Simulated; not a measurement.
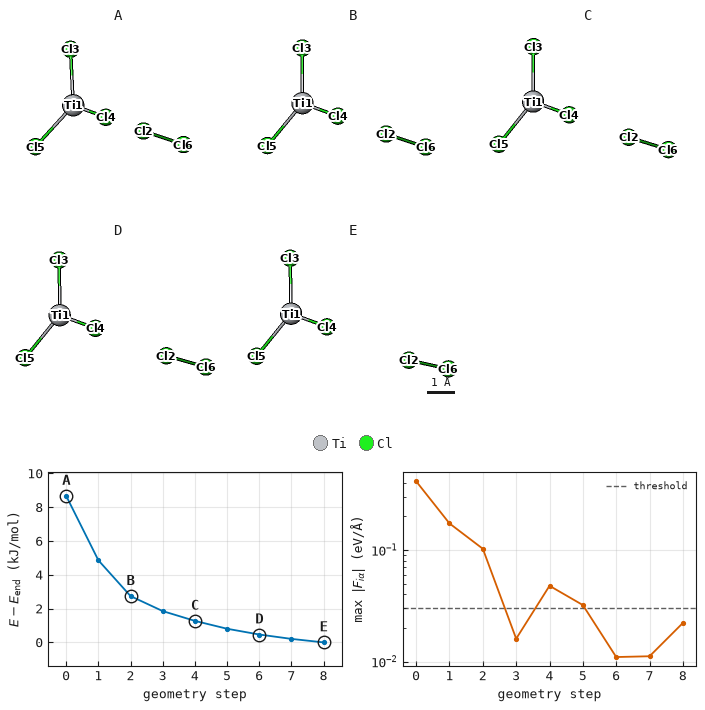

Frames of a relaxation of TiCl5 (multiplicity 2), marked on the history of the run. Style: ball-and-stick. Shown from a free direction.

The run was meant to prepare an end point of a later path (reaction) calculation, from a guessed geometry; whether the relaxed structure still is that end point isn't judged here.

Computed with an electronic-structure code, UHF/def2-SVP. Set-up: collinear spin; force threshold 0.03 eV/Å; at most 50 steps.

> Describe the path.

The energy falls by 8.67 kJ/mol in 8 geometry steps. The largest force component goes from 0.41 to 0.022 eV/Å. The forces were under the threshold at step 3 (counted from 0), but the run went on from there. Cl2 moves most after the best rigid fit: 1.55 Å. By element the largest moves are Cl 1.55 Å, Ti 0.87 Å. Near-neighbour distances that change, for instance: Ti1–Cl2 3.576 → 5.998 Å, Cl2–Cl6 2.032 → 2.020 Å. The run took 61 s on 4 threads of Arm Neoverse V2, with other jobs on the host, peak memory 0.74 GiB. From step 0 to 2: Cl2 moves most (0.39 Å), energy −5.93 kJ/mol. From step 2 to 4: Cl atoms move most (0.39 Å), energy −1.47 kJ/mol. From step 4 to 6: Cl atoms move most (0.39 Å), energy −0.81 kJ/mol. From step 6 to 8: Cl2 moves most (0.39 Å), energy −0.47 kJ/mol.

Limits of the set-up: the start holds two separate molecules, 3.6 Å apart at their closest, whose relative position is a soft coordinate and is computed without a dispersion correction; Hartree-Fock leaves out electron correlation.
